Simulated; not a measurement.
**Geometry relaxation, with input and output: C2O2W (charge +1)**

System: C2O2W, charge +1, multiplicity 2.
Method: UKS PBE-D4/def2-SVP.

The geometry comes from this level: GFN2-xTB.

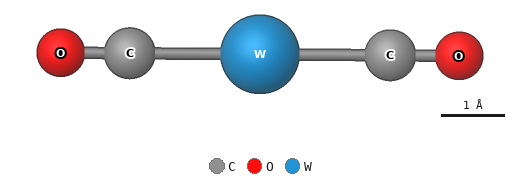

*The starting structure (ball-and-stick view, seen at an oblique angle). Sticks mark near contacts.*

Bond lengths as drawn: C–O 1.11 Å and C–W 2.09 Å.

## The input
```yaml
crystal:
  periodic: [false, false, false]
  atoms:
    - { symbol: C, position_ang: [0.0, 0.0, -2.08985] }
    - { symbol: O, position_ang: [0.0, 0.0, -3.19616] }
    - { symbol: C, position_ang: [0.0, 0.0, 2.08985] }
    - { symbol: O, position_ang: [0.0, 0.0, 3.19616] }
    - { symbol: W, position_ang: [0.0, 0.0, 0.0] }
magnetization:
  spin_polarized: true
  initial_magnetization: 1
total_charge: 1
basis:
  gaussian: { orbitals: def2-SVP }
hamiltonian:
  xc: pbe
  dispersion: d4
relax:
  f_tol: 0.03
  max_steps: 200
```

Hardware: 4 threads of Arm Neoverse V2, 24 GiB of memory available, shared host.

Launched with:
```bash
dft run input.yaml --threads 4 --pin off --max-ram 10240MiB --backend cpu --events-out ev --progress --plain --runs-dir out
```

## Log
```
The last accepted step is kept in [file] (removed where the run ends without a failure and the disk answers)
Engine: dft, aarch64-unknown-linux-gnu
Functional definition: PBE
  parameter kappa = 0.804
  parameter beta = 0.06672455060314922
  exchange = pbe_x(kappa = kappa, mu = beta*pi^2/3)
  correlation = pbe_c(beta = beta)
909 factors; their error is unknown
mean field evaluation 1: about -7933.8394 eV, gradient 8.4e1 eV
mean field evaluation 2: about -7263.3542 eV, gradient 2.8e2 eV
mean field evaluation 4: about -7961.2657 eV, gradient 5.1e1 eV
mean field evaluation 8: about -7970.3506 eV, gradient 1.0e1 eV
mean field evaluation 16: about -7972.0116 eV, gradient 1.4e0 eV
mean field evaluation 32: about -7933.8394 eV, gradient 8.4e1 eV
mean field evaluation 64: about -7970.1813 eV, gradient 3.8e0 eV
mean field evaluation 96: about -7971.8788 eV, gradient 1.9e-2 eV
mean field evaluation 128: about -7971.5683 eV, gradient 3.8e-2 eV
mean field evaluation 160: about -7971.9602 eV, gradient 2.3e-1 eV
mean field evaluation 192: about -7971.8946 eV, gradient 3.8e-1 eV
mean field evaluation 224: about -7972.0427 eV, gradient 2.9e0 eV
mean field evaluation 256: about -7971.2183 eV, gradient 6.8e-1 eV
mean field evaluation 288: about -7971.9315 eV, gradient 3.4e0 eV
mean field evaluation 320: about -7970.9869 eV, gradient 9.2e0 eV
mean field -7972.24381175 eV, -292.9745563010 hartree, gradient 2.4e-6 eV, S^2 2.332383; 27 other end points of the search recorded, 0 dependent functions left out
the calculation of the forces begins
reference -7972.24385209 eV, -292.9745577832 hartree; 21, 20 occupied and 67, 68 virtual orbitals, 909 factors
WARN: the results are in doubt because the forces break the atoms' symmetry
relax step   1: F+E_penalty+E_count = -7972.34058345 eV  Δ(F+E_penalty+E_count) = +0.000e0 eV  max|allowed force component| = 5.249e0 eV/Å  Δτ_max = 0.0000 Å  (1155 SCF iters, accepted)
these checks for a lower state are left out or cut short: starts, cluster_reference, orbital_swaps, neighbouring_geometries, increment
909 factors; their error is unknown
mean field evaluation 352: about -7972.4330 eV, gradient 5.9e-1 eV
mean field -7972.44817963 eV, -292.9820666821 hartree, gradient 2.3e-10 eV, S^2 2.344265; 1 other end points of the search recorded, 0 dependent functions left out
the calculation of the forces begins
reference -7972.44821965 eV, -292.9820681527 hartree; 21, 20 occupied and 67, 68 virtual orbitals, 909 factors
relax step   2: F+E_penalty+E_count = -7972.54380607 eV  Δ(F+E_penalty+E_count) = -2.032e-1 eV  max|allowed force component| = 1.775e-1 eV/Å  Δτ_max = 0.0713 Å  (429 SCF iters, accepted)
these checks for a lower state are left out or cut short: starts, cluster_reference, orbital_swaps, neighbouring_geometries, increment
909 factors; their error is unknown
mean field evaluation 384: about -7972.4504 eV, gradient 4.5e-6 eV
mean field -7972.45042109 eV, -292.9821490542 hartree, gradient 4.3e-6 eV, S^2 2.331931; 1 other end points of the search recorded, 0 dependent functions left out
the calculation of the forces begins
reference -7972.45046118 eV, -292.9821505274 hartree; 21, 20 occupied and 67, 68 virtual orbitals, 909 factors
relax step   3: F+E_penalty+E_count = -7972.54631035 eV  Δ(F+E_penalty+E_count) = -2.504e-3 eV  max|allowed force component| = 3.048e-2 eV/Å  Δτ_max = 0.0121 Å  (261 SCF iters, accepted)
these checks for a lower state are left out or cut short: starts, cluster_reference, orbital_swaps, neighbouring_geometries, increment
909 factors; their error is unknown
mean field evaluation 416: about -7972.4504 eV, gradient 7.9e-6 eV
mean field -7972.45042702 eV, -292.9821492719 hartree, gradient 8.0e-11 eV, S^2 2.329780; 1 other end points of the search recorded, 0 dependent functions left out
the calculation of the forces begins
reference -7972.45046711 eV, -292.9821507454 hartree; 21, 20 occupied and 67, 68 virtual orbitals, 909 factors
relax step   4: F+E_penalty+E_count = -7972.54635500 eV  Δ(F+E_penalty+E_count) = -4.464e-5 eV  max|allowed force component| = 3.486e-3 eV/Å  Δτ_max = 0.0017 Å  (234 SCF iters, accepted)
these checks for a lower state are left out or cut short: starts, cluster_reference, orbital_swaps, neighbouring_geometries, increment
909 factors; their error is unknown
mean field evaluation 448: about -7972.4405 eV, gradient 6.9e-4 eV
mean field -7972.45042706 eV, -292.9821492734 hartree, gradient 6.0e-6 eV, S^2 2.329736; 1 other end points of the search recorded, 0 dependent functions left out
the calculation of the forces begins
reference -7972.45046715 eV, -292.9821507469 hartree; 21, 20 occupied and 67, 68 virtual orbitals, 909 factors
relax step   5: F+E_penalty+E_count = -7972.54635526 eV  Δ(F+E_penalty+E_count) = -2.601e-7 eV  max|allowed force component| = 3.140e-4 eV/Å  Δτ_max = 0.0001 Å  (221 SCF iters, accepted)
909 factors; their error is unknown
mean field evaluation 480: about -7972.2164 eV, gradient 7.7e-2 eV
mean field evaluation 512: about -7972.1529 eV, gradient 6.8e-1 eV
mean field evaluation 544: about -7971.9985 eV, gradient 1.8e0 eV
mean field evaluation 576: about -7972.4404 eV, gradient 1.8e-10 eV
mean field evaluation 608: about -7972.4504 eV, gradient 1.2e-6 eV
mean field evaluation 640: about -7972.4504 eV, gradient 1.0e-6 eV
mean field evaluation 672: about -7972.4504 eV, gradient 2.8e-4 eV
```

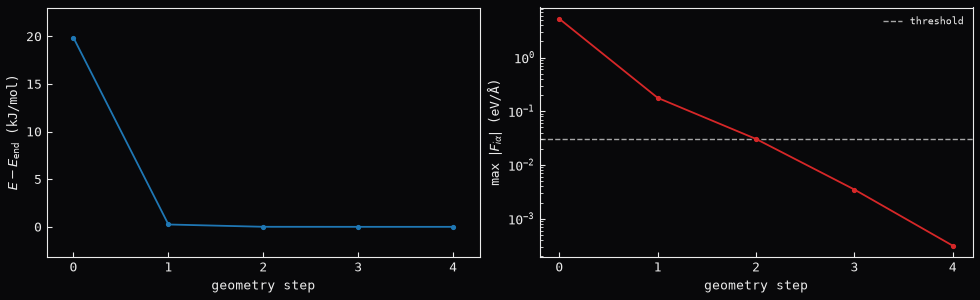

*Progress of the relaxation, step by step (the first geometry is step 0 here and step 1 in the log).*

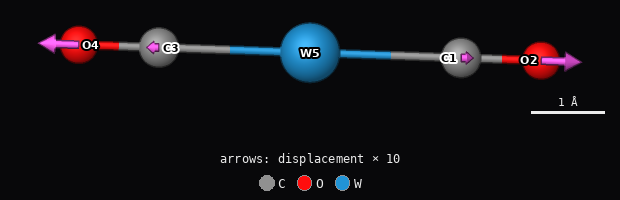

*The starting structure with the displacements as pink arrows, magnified 10 times (ball-and-stick view, seen at a tilt). The two geometries are laid on each other by the best rigid fit.*

After 4 geometry steps the energy has fallen by 19.9 kJ/mol. The largest force component goes from 5.2 to 0.00031 eV/Å. The largest moves after the best rigid fit, 0.058 Å, are those of O2 and O4. By element the largest moves are O 0.058 Å, C 0.018 Å. W stays in place. Among the contacts that change: C1–O2 1.106 → 1.146 Å, C1–W5 2.090 → 2.108 Å. (Atoms are counted from 1 in the order of the input.)

```
mean field -7972.45042706 eV, -292.9821492734 hartree, gradient 6.0e-6 eV, S^2 2.329736; 10 other end points of the search recorded, 0 dependent functions left out
the calculation of the forces begins
reference -7972.45046715 eV, -292.9821507469 hartree; 21, 20 occupied and 67, 68 virtual orbitals, 909 factors
Total energy: -7972.54639535 eV, -292.9856760432 hartree
Atom 0 at     0.000959    -0.000878    -2.108048 Å, force     0.000314    -0.000288     0.000179 eV/Å
Atom 1 at    -0.000634     0.000580    -3.253808 Å, force    -0.000203     0.000186    -0.000257 eV/Å
Atom 2 at    -0.000959     0.000878     2.108048 Å, force    -0.000314     0.000288    -0.000179 eV/Å
Atom 3 at     0.000634    -0.000580     3.253808 Å, force     0.000203    -0.000186     0.000257 eV/Å
Atom 4 at    -0.000000     0.000000    -0.000000 Å, force    -0.000000    -0.000000    -0.000000 eV/Å
Dipole moment:     0.000000     0.000000    -0.000000 e Å
```

## Trajectory as extended XYZ (Å, eV, eV/Å), 5 frames, from step=1 to step=5
```
5
Properties=species:S:1:pos:R:3:forces:R:3 step=1 energy=-7972.34058
C     0.0000    0.0000   -2.0899    0.0071  -0.0065   4.8023
O     0.0000    0.0000   -3.1962   -0.0047   0.0043  -5.2488
C     0.0000    0.0000    2.0899   -0.0071   0.0065  -4.8023
O     0.0000    0.0000    3.1962    0.0047  -0.0043   5.2488
W     0.0000    0.0000    0.0000    0.0000   0.0000   0.0000
5
Properties=species:S:1:pos:R:3:forces:R:3 step=2 energy=-7972.54381
C     0.0006   -0.0006   -2.1206    0.0011  -0.0010   0.0075
O    -0.0004    0.0004   -3.2675   -0.0007   0.0006   0.1775
C    -0.0006    0.0006    2.1206   -0.0011   0.0010  -0.0075
O     0.0004   -0.0004    3.2675    0.0007  -0.0006  -0.1775
W     0.0000    0.0000    0.0000    0.0000   0.0000   0.0000
5
Properties=species:S:1:pos:R:3:forces:R:3 step=3 energy=-7972.54631
C     0.0008   -0.0007   -2.1098    0.0011  -0.0011   0.0305
O    -0.0005    0.0005   -3.2554   -0.0008   0.0007  -0.0053
C    -0.0008    0.0007    2.1098   -0.0011   0.0011  -0.0305
O     0.0005   -0.0005    3.2554    0.0008  -0.0007   0.0053
W     0.0000    0.0000    0.0000    0.0000   0.0000   0.0000
5
Properties=species:S:1:pos:R:3:forces:R:3 step=4 energy=-7972.54636
C     0.0009   -0.0008   -2.1081    0.0006  -0.0006   0.0035
O    -0.0006    0.0005   -3.2538   -0.0004   0.0004  -0.0033
C    -0.0009    0.0008    2.1081   -0.0006   0.0006  -0.0035
O     0.0006   -0.0005    3.2538    0.0004  -0.0004   0.0033
W     0.0000    0.0000    0.0000    0.0000   0.0000   0.0000
5
Properties=species:S:1:pos:R:3:forces:R:3 step=5 energy=-7972.54636
C     0.0010   -0.0009   -2.1080    0.0003  -0.0003   0.0002
O    -0.0006    0.0006   -3.2538   -0.0002   0.0002  -0.0003
C    -0.0010    0.0009    2.1080   -0.0003   0.0003  -0.0002
O     0.0006   -0.0006    3.2538    0.0002  -0.0002   0.0003
W     0.0000    0.0000    0.0000    0.0000   0.0000   0.0000
```

## Summary

- outcome: converged
- total energy: −7972.5464 eV
- mean-field energy: −7972.4505 eV
- ⟨S²⟩: 2.330
- SCF solution under orbital rotations: stable
- largest force (length of the vector) at the end: under 0.001 eV/Å
- wall time: 2.1 min (CPU time 8.3 min)
- peak memory: 0.22 GiB

## Notes

⟨S²⟩ is 2.33 against 0.75 for a pure state: the solution is spin-contaminated.
